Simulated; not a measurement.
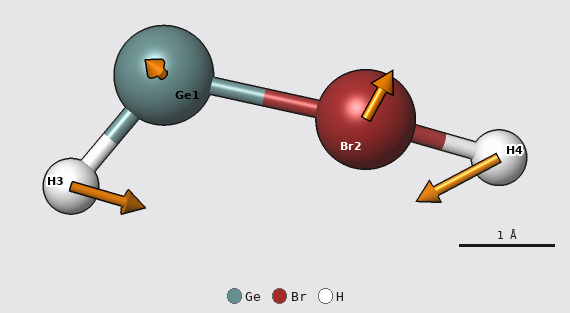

This is a relaxation of GeH2Br (charge +1). The starting structure is drawn; orange arrows show the displacements, at their true length. The two geometries are superimposed by the best rigid fit.

Style: ball-and-stick. Shown face on.

All numbers below come from RKS PBE-D4/def2-SVP. Settings: force threshold 0.03 eV/Å; at most 250 steps.

**What happened in the run?**

Over 8 geometry steps the energy falls by 180.1 kJ/mol. Largest force component: 4.6 eV/Å at the start, 0.017 eV/Å at the end. H4 moves most after the best rigid fit: 1.00 Å. By element the largest moves are H 1.00 Å, Br 0.60 Å, Ge 0.32 Å. Some distances before and after: Ge1–Br2 2.187 → 2.624 Å, Ge1–H3 1.523 → 1.610 Å, Br2–H4 1.510 → 1.451 Å. Among the angles between lasting bonds that change: Ge1–Br2–H4 158.7° → 101.3°, Br2–Ge1–H3 117.3° → 86.8°. Among other motions, groups turn about Ge1–Br2 by about 85°. Cost: 5.5 s on 2 threads of Intel Xeon 6975P-C, with other jobs on the host.
